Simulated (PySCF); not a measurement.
## Electronic structure of C9H15B (SMILES C1CC1B(C1CC1)C1CC1) in real space

```xyz
25

C     2.0875   -0.9339   -1.6895
C     2.3952   -1.4136   -0.3230
C     1.6085   -0.1222   -0.4961
B     0.0922   -0.0971   -0.1375
C    -0.7901   -1.3558   -0.3932
C    -2.2401   -1.1765   -0.8192
C    -1.9453   -1.6719    0.5445
C    -0.5413    1.1877    0.4757
C    -0.0272    2.5544    0.0494
C     0.2873    2.0587    1.4086
H     2.8986   -0.5083   -2.2861
H     1.3349   -1.4671   -2.2771
H     1.8601   -2.2871    0.0600
H     3.4219   -1.3252    0.0414
H     2.2006    0.7810   -0.3114
H    -0.3140   -2.2455   -0.8200
H    -2.6116   -0.1548   -0.9383
H    -2.6322   -1.8814   -1.5570
H    -2.1300   -2.7261    0.7665
H    -2.1095   -1.0026    1.3936
H    -1.6097    1.1754    0.7182
H     0.7722    2.5871   -0.6962
H    -0.7666    3.3527   -0.0556
H    -0.2306    2.5078    2.2600
H     1.3099    1.7389    1.6275
```

Geometry: PBE0-D3(BJ)/def2-SVP.

Computed with PySCF 2.14.0, B3LYP/def2-SVPD, SCF density, gas phase.

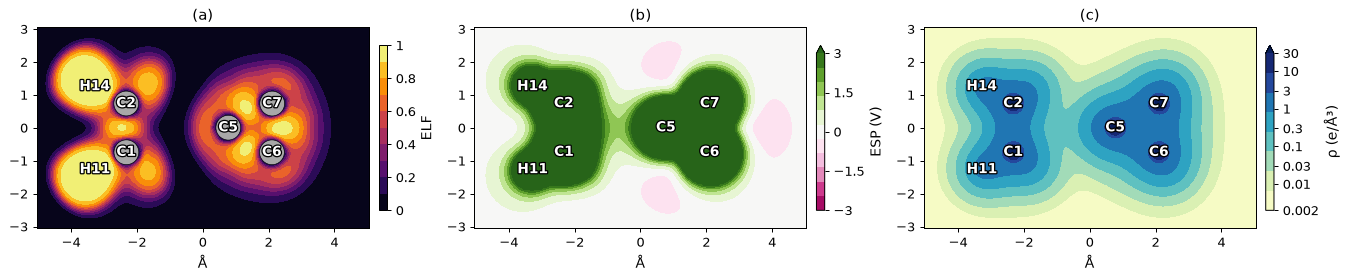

Figure 1. (a) ELF; (b) molecular electrostatic potential; (c) electron density on the plane of atoms C6, C5 and C7. Grey discs cover the atomic cores in the ELF map.

What do the fields say about this system?

Answer.
- The plane passes through C and H nuclei.
- C–C (1.48 Å): ρ at the midpoint is about 1.7 e/Å³; the ELF peaks at about 0.90 between the atoms; a covalent bond.
- C–H (1.09 Å): ρ at the midpoint is about 1.9 e/Å³; the ELF climbs to about 1 towards the hydrogen, as it does in any bond to H; an ordinary covalent bond to hydrogen.
- C–C (1.52 Å): the density is about 1.5 e/Å³ at the midpoint; the ELF peaks at about 0.85 between the atoms; a shared electron pair.
- In this plane, outside the dense part of the molecule, the potential is most negative (−0.5 V) near C1, C2, C6 and C7.

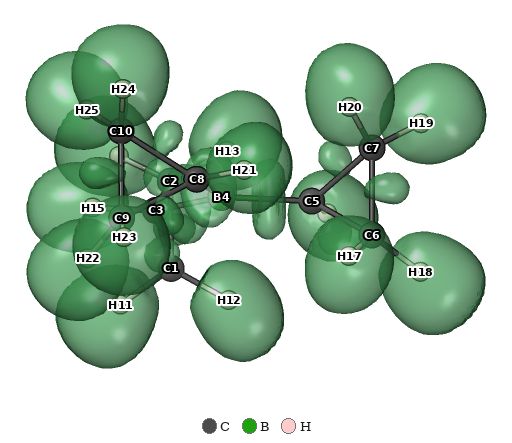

Figure 2. Isosurface of the electron localisation function at 0.85 (green), seen from one side. Core shells and regions of very low density are left out.

Identify the bonds, lone pairs and shells in this picture.

Answer. The surface consists of three regions between bonded B–C atoms (shared pairs), nine regions between bonded C–C atoms (shared pairs) and 15 regions around hydrogen nuclei.


 C–B (1.56 Å): the ELF peaks at about 1 between the atoms (a shared electron pair).

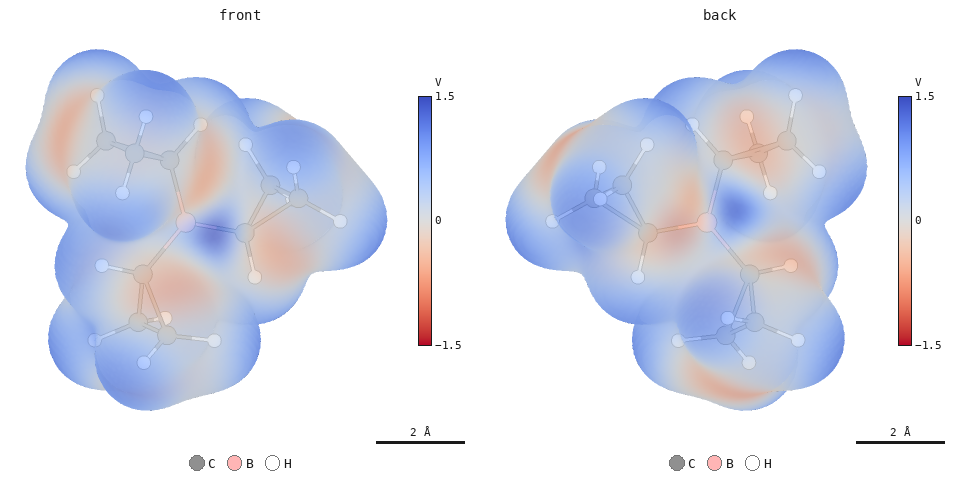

Figure 3. The electrostatic potential painted on the density surface at 0.004 e/bohr³, seen from the front and from behind; the colour scale runs from red (negative) to blue (positive).

Describe the electrostatic potential map.

Answer. The most negative region (about −0.5 V, or −12 kcal/mol for a unit charge) lies over the C atoms, the most positive (about +1.0 V, or +23 kcal/mol for a unit charge) over the B and H atoms.

What dipole moment does the calculation give?

Answer. Its dipole moment is zero.

Cost: the TDDFT B3LYP/def2-SVPD run behind this (25 atoms in its input) took 8 min of wall time on one thread of Arm Neoverse V2, with a peak memory of 1.4 GiB. The host was shared, so the time is rough.
